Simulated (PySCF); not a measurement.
# C₆H₅N₃O (SMILES c1ccn(-c2ncno2)c1): what the fields show

Input

```
{"job": {"kind": "nmr", "xc": "PBE0", "basis": "pcSseg-1", "solvent": "acetone", "pop": false}, "charge": 0, "multiplicity": 1}
C     -2.416297    -0.369329     0.425288
C     -2.324051     0.766586    -0.408181
C     -1.003133     0.980106    -0.664296
N     -0.281179     0.012914    -0.013338
C      1.087064    -0.116276    -0.037963
N      1.952547     0.410116     0.774065
C      3.132800    -0.044667     0.285055
N      3.003081    -0.802265    -0.760550
O      1.671777    -0.863741    -0.990946
C     -1.148859    -0.814371     0.652332
H     -3.316407    -0.804471     0.810661
H     -3.141022     1.355368    -0.774187
H     -0.510932     1.732960    -1.246549
H      4.079477     0.197934     0.719659
H     -0.784866    -1.640863     1.228948
```

Launched as:

```sh
OMP_NUM_THREADS=1 python ens_run.py task.json out
```

Geometry: GFN2-xTB.

Level of theory: PBE0/pcSseg-1, SCF density, in a acetone solvent model, non-relativistic (PySCF 2.14.0).

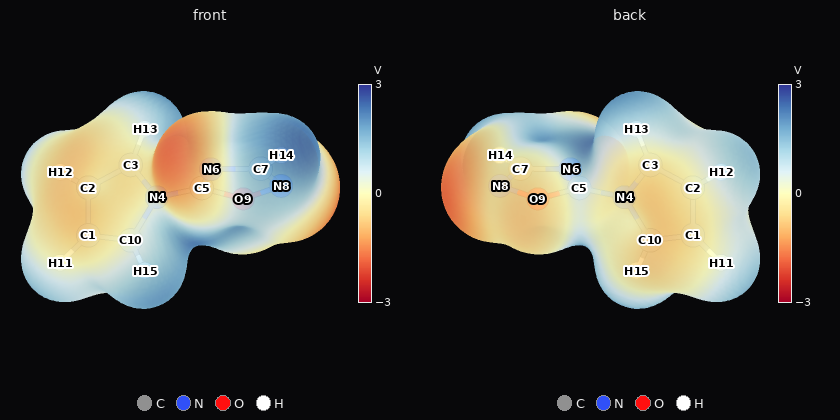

Figure 1. The molecular electrostatic potential painted on the density surface at 0.004 e/bohr³, seen from the front and from behind; the colour scale runs from red (negative) to blue (positive).

### Which sites attract a positive test charge, and which a negative one?

A positive charge is drawn to the negative regions and a negative charge to the positive ones. The most negative region (about −1.8 V, or −42 kcal/mol for a unit charge) lies over N6 and N8, the most positive (about +2.4 V, or +55 kcal/mol for a unit charge) over H14.

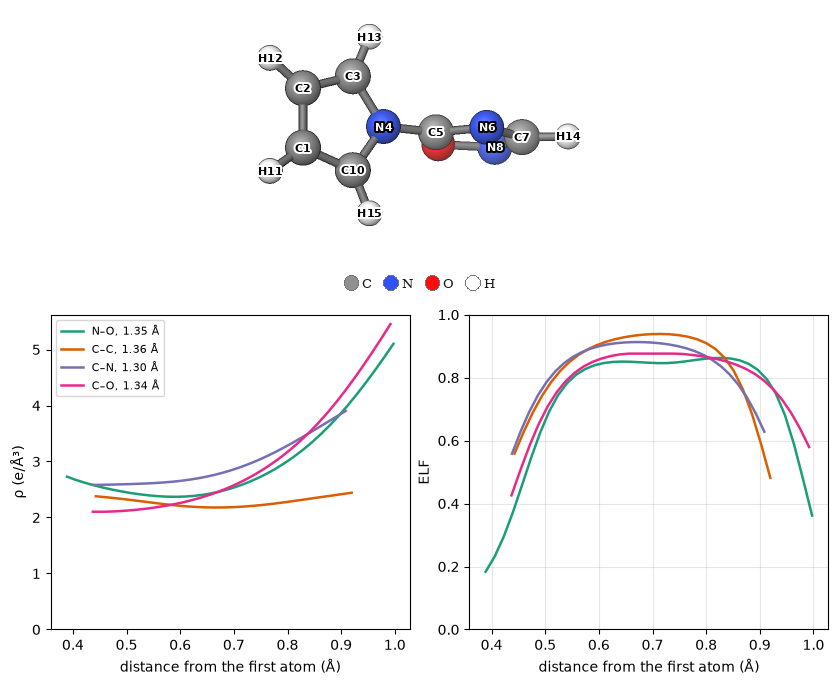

Figure 2. Total electron density and electron localisation function along straight lines between neighbouring atoms. The curves leave out the atomic cores. The structure is drawn too.

### What kind of bonding do the profiles show?

N–O (1.35 Å): ρ is about 2.5 e/Å³ halfway; the ELF peaks at about 0.85 between the atoms; localised, covalent bonding.
C–C (1.36 Å): ρ is about 2.2 e/Å³ halfway; the ELF peaks at about 0.95 between the atoms, as expected for a covalent bond.
C–N (1.30 Å): ρ at the midpoint is about 2.7 e/Å³; the ELF peaks at about 0.90 between the atoms (a covalent bond).
C–O (1.34 Å): ρ is about 2.5 e/Å³ halfway, with its minimum of 2.1 e/Å³ about 0.5 Å from C; the ELF peaks at about 0.90 between the atoms: a shared but strongly polarised pair.

Timing: the PBE0/pcSseg-1 NMR shielding run behind this (15 atoms in its input) took 29 s (wall time) on one thread of Arm Neoverse V2, with a peak memory of 0.94 GiB. The host was shared with other jobs.
